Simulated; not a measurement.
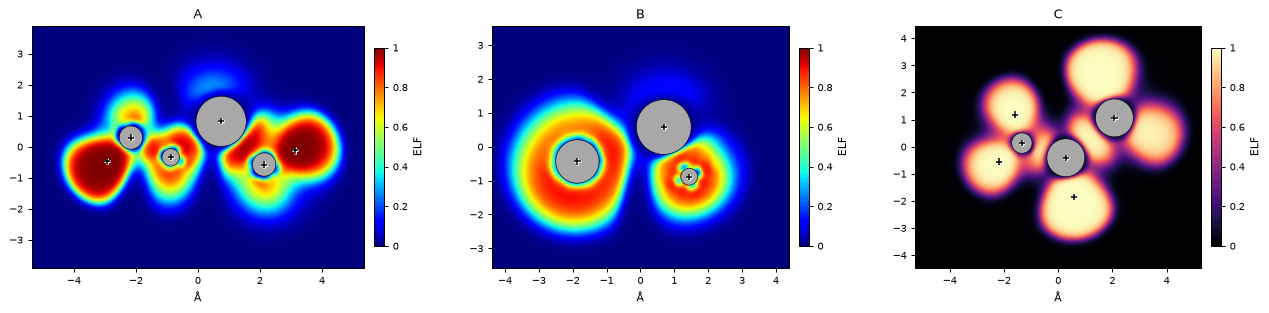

The ELF of 3 systems, each on a plane through atoms (crosses mark nuclei in the plane; grey discs cover the cores).

Method: RKS PBE0-D4/def2-TZVPP.

System 1: C$_{2}$H$_{9}$AlO, the plane of atoms Al1, O2 and C3. The product side of a reaction path; geometry: PBE0-D4/def2-TZVP.

```csv
atom,x (Å),y (Å),z (Å)
Al,-0.8524,-0.4740,0.4056
O,0.6855,0.6680,-0.1651
C,0.5122,2.0916,-0.1491
H,-0.9782,0.0692,1.9075
H,-1.9530,0.0744,-0.6323
H,1.0625,0.3830,-1.0037
C,-0.0772,-2.2491,0.0541
H,1.4752,2.5792,-0.3024
H,0.1274,2.3367,0.8386
H,-0.2078,2.3995,-0.9090
H,0.8147,-2.4447,0.6577
H,-0.8003,-3.0358,0.2961
H,0.1913,-2.3982,-0.9980
```

System 2: CH$_{6}$Si$_{2}$···H$_{2}$O, the plane of atoms Si1, C3 and H9. The product side of a reaction path; geometry: PBE0-D4/def2-TZVP.

```xyz
12

Si   -0.2588    0.1710   -0.7508
O     0.2434    1.5693    1.3209
C     1.2812    0.1000   -1.4892
H     1.1263    1.5582    0.9274
H    -1.2183    1.2288   -1.1581
Si   -1.0524   -1.5272    0.6217
H    -0.0618    2.4800    1.2566
H     1.6218    0.8365   -2.2089
H     1.9789   -0.7022   -1.2762
H    -1.8533   -0.9692    1.7423
H     0.1073   -2.2823    1.1649
H    -1.9144   -2.4630   -0.1505
```

System 3: AlBrF$_{2}$H$_{2}$, the plane of atoms Br2, Al1 and F4. The product side of a reaction path; geometry: PBE0-D4/def2-TZVP.

```xyz
6

Al   -0.8434   -0.1919    0.1064
Br    1.8987   -0.2222   -0.0231
F    -1.0631   -1.4408   -0.9484
F    -0.9277   -0.5601    1.7120
H     1.9796    1.1274   -0.4738
H    -1.0440    1.2877   -0.3732
```

**Match each panel to its system.**

Panel A is system 1, C$_{2}$H$_{9}$AlO: the plane holds Al, O, C and H. C–O (1.43 Å): the ELF peaks at about 0.90 between the atoms, as expected for a polar covalent bond. Panel B is system 3, AlBrF$_{2}$H$_{2}$: the plane holds Al, Br and F. Al–F (1.65 Å): the ELF peaks at about 0.85 in the valence shell of F, 0.6 Å from its nucleus, and is about 0.40 at the midpoint. Panel C is system 2, CH$_{6}$Si$_{2}$···H$_{2}$O: the plane holds Si, C and H. C–Si (1.71 Å): the ELF peaks at about 0.90 between the atoms; a covalent bond.

Time and hardware: 3 timed runs behind this (PBE0-D4/def2-TZVPP; inputs of 6 to 13 atoms) needed 1.8 to 4.3 s of wall time each, on 4 threads of various Arm Neoverse processors. Launch command: `dft run in.yaml --threads 4 --pin off --events-out ev --progress --plain --max-ram 9574MiB`. The hosts were shared with other jobs. The program was a development build.
